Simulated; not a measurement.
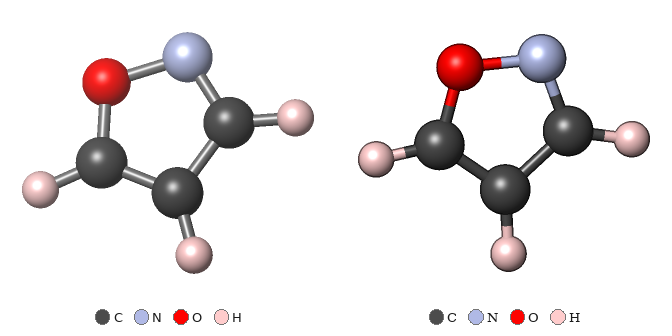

Two views of one molecule.

What is the molecular formula?

C₃H₃NO, 8 atoms: 3 carbon, 3 hydrogen, 1 nitrogen and 1 oxygen.

Give a SMILES string for it.

c1cnoc1

Count the bonded pairs by element.

3 C–H, 2 C–C, 1 C–N, 1 N–O, 1 C–O.

Does it have rings?

Independent rings (smallest set): 1 of 5 members, 1 of them aromatic.

More results for the same structure follow; atom numbers are the same in all pictures, views and colours differ. The geometry was computed by an optimisation with PBE0-D4/def2-TZVP.

## Symmetry

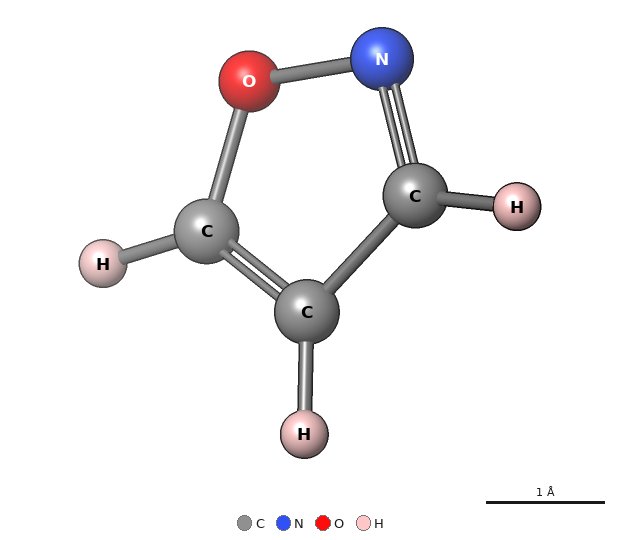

Depth is shown by fading: the farther an atom, the more it takes the colour of the background. Masses are those of the most abundant isotopes; constants are for the rigid equilibrium geometry.

What kind of rotor is it, and what are its rotational constants in GHz?

An asymmetric top (Cs): A = 9.96, B = 9.77, C = 4.93 GHz. Ray's parameter κ is 0.92, close to the oblate limit.

## Electronic properties

Level of theory: RKS CAM-B3LYP-D4/def2-TZVPP.

What does the calculation give?

- HOMO energy (Kohn–Sham orbital): −9.19 eV
- LUMO energy (Kohn–Sham orbital): 0.63 eV
- HOMO–LUMO gap: 9.82 eV
- dispersion correction: −12.1 kJ/mol

## Charges

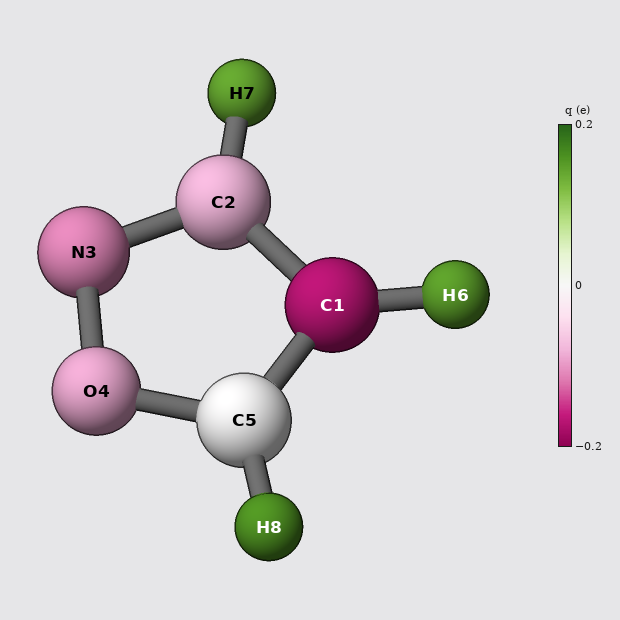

Atoms are coloured by their Mulliken charges. Level of theory: RKS PBE0-D4/def2-TZVP.

Which atom carries the highest charge (most positive or least negative)?

H8 (0.16 e).

And the lowest?

C1 (−0.17 e).

Give the Mulliken charges atom by atom.

```
atom  value (e)
  C1      −0.17
  C2      −0.08
  N3      −0.11
  O4      −0.09
  C5       0.00
  H6       0.15
  H7       0.14
  H8       0.16
```

## Dipole moment

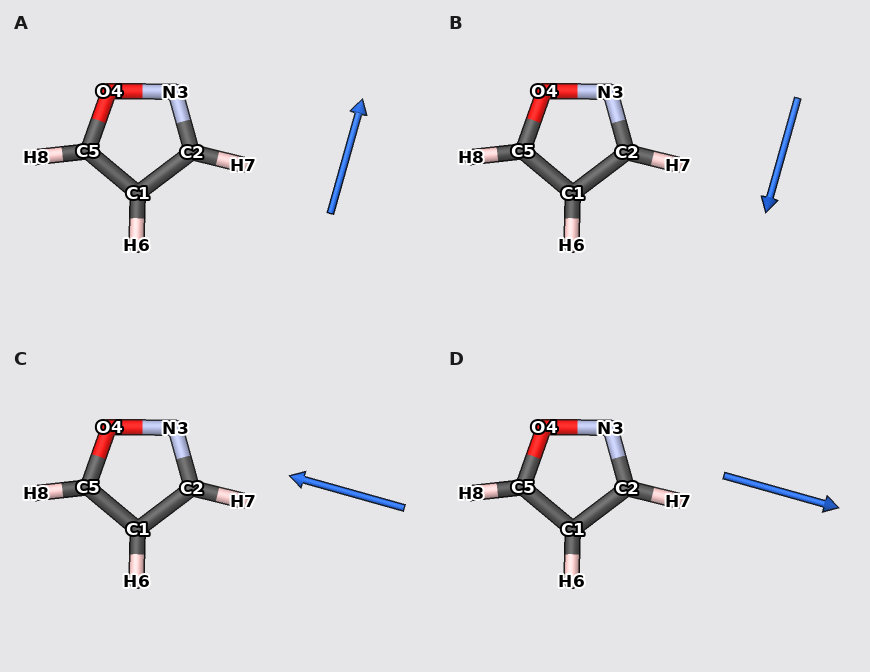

The same molecule four times, each with an arrow. Properties computed with RKS r2SCAN-D4/def2-TZVPP.

Which arrow points along the dipole moment, from the negative to the positive end?

B. The dipole moment is 2.88 D; it points from the side of N3 to the side of H6 (the outermost atoms at the two ends).

Mulliken values depend strongly on the basis set and can even reverse the polarity of a bond.

Wall time of the runs with 8 atoms in the input: CAM-B3LYP-D4/def2-TZVPP single point, 1.5 s; r2SCAN-D4/def2-TZVPP single point, 2.4 s; PBE0-D4/def2-TZVP relaxation, 10 s; PBE0-D4/def2-TZVP vibrational analysis, 50 s. They ran on 4 threads of Arm Neoverse V2. Launch command: `dft run in.yaml --threads 4 --pin off --events-out ev --progress --plain --max-ram 10444MiB`. This isn't a like-for-like benchmark. The hosts were shared, so the times are rough. The program was a development build.
